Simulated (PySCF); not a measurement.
C4H4F4 (SMILES FC/C=C(\F)C(F)F)

Input file:

```
{"job": {"kind": "uv", "xc": "CAM-B3LYP", "basis": "def2-SVPD", "nstates": 8, "ntriplets": 3}, "charge": 0, "multiplicity": 1}
F      2.674183     0.929257    -0.883837
C      1.942360     0.112094    -0.069436
C      0.483946     0.280039    -0.340789
C     -0.475844    -0.294963     0.366022
F     -0.195235    -1.094376     1.418378
C     -1.952391    -0.152268     0.107662
F     -2.265120    -0.568342    -1.143449
F     -2.331326     1.146787     0.170379
H      2.192246     0.373230     0.965770
H      2.266095    -0.916927    -0.270752
H      0.216133     0.912199    -1.173573
H     -2.553849    -0.727417     0.827598
```

Launched as:

```sh
OMP_NUM_THREADS=1 python probes_run.py task.json out
```

Geometry: GFN2-xTB.

The calculation used CAM-B3LYP/def2-SVPD, SCF density, gas phase (PySCF 2.14.0).

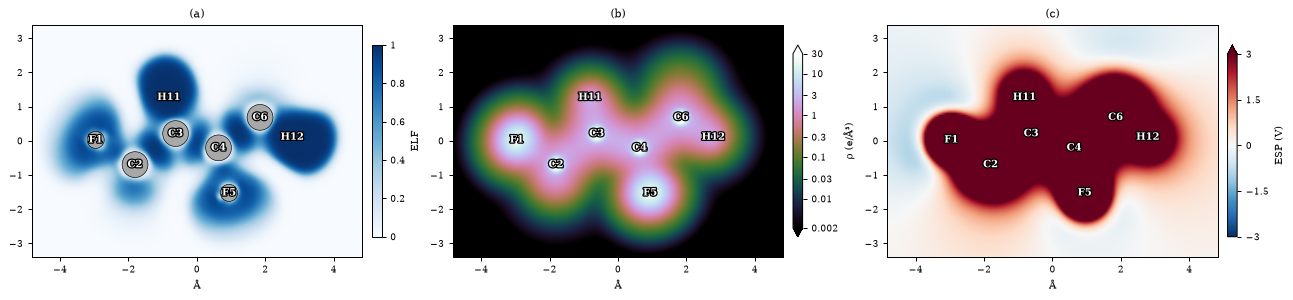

Figure 1. (a) ELF; (b) total electron density; (c) molecular electrostatic potential on the plane of atoms C4, C3 and H11. Grey discs cover the atomic cores in the ELF map.

Q: Interpret the plot.

A: The plane passes through F, C and H nuclei.
C–C (1.32 Å): ρ is about 2.4 e/Å³ halfway; the ELF peaks at about 0.90 between the atoms (a short, multiple covalent bond).
C–F (1.35 Å): ρ at the midpoint is about 2.2 e/Å³, with its minimum of 1.7 e/Å³ about 0.5 Å from C; the ELF peaks at about 0.85 between the atoms, as expected for a shared but strongly polarised pair.
C–H (1.08 Å): ρ at the midpoint is about 2 e/Å³; the ELF climbs to about 1 towards the hydrogen, as it does in any bond to H; an ordinary covalent bond to hydrogen.
C–C (1.49 Å): ρ is about 1.8 e/Å³ halfway; the ELF peaks at about 0.95 between the atoms (a shared electron pair).
The ELF also peaks beside F5 and F1, away from the bonds: lone-pair regions.
In this plane, outside the dense part of the molecule, the potential is most negative (−0.9 V) near F1.

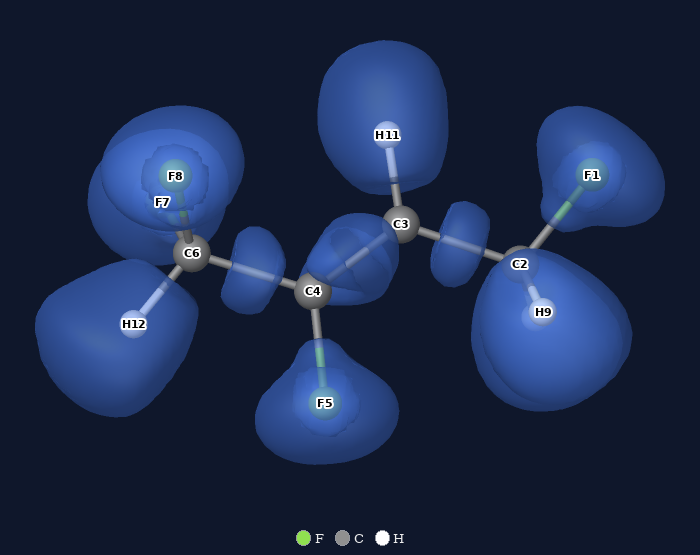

Figure 2. Isosurface of the ELF at 0.75 (blue), seen across its widest extent. Core shells and regions of very low density are left out.

Q: Where are the electrons localised?

A: The surface consists of three regions between bonded C–C atoms (shared pairs), four regions around hydrogen nuclei and four regions on F in which the atom's valence shell and bonds are merged.

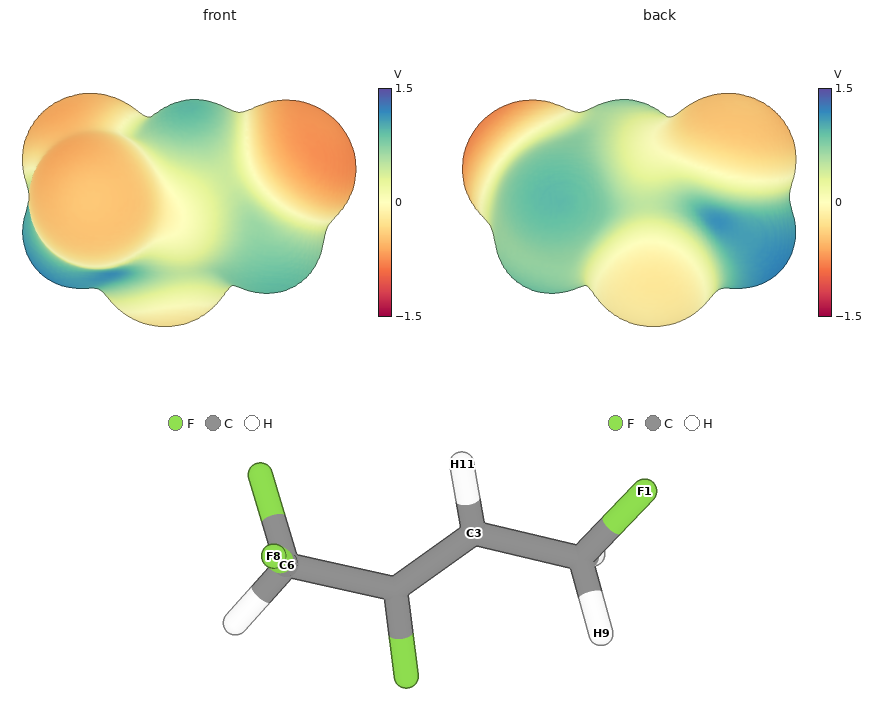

Figure 3. The molecular electrostatic potential painted on the density surface at 0.001 e/bohr³, seen from the front and from behind; red is negative and blue positive. The bare structure is drawn below in the same view.

Q: Where is the surface potential most negative and most positive?

A: The most negative region (about −0.7 V) lies over F1, the most positive (about +1.2 V) over C6 and H12.

The TDDFT CAM-B3LYP/def2-SVPD run behind this (12 atoms in its input) took 79 s on one thread of Arm Neoverse N1, with a peak memory of 0.9 GiB. The host was shared with other jobs, which can slow a run.
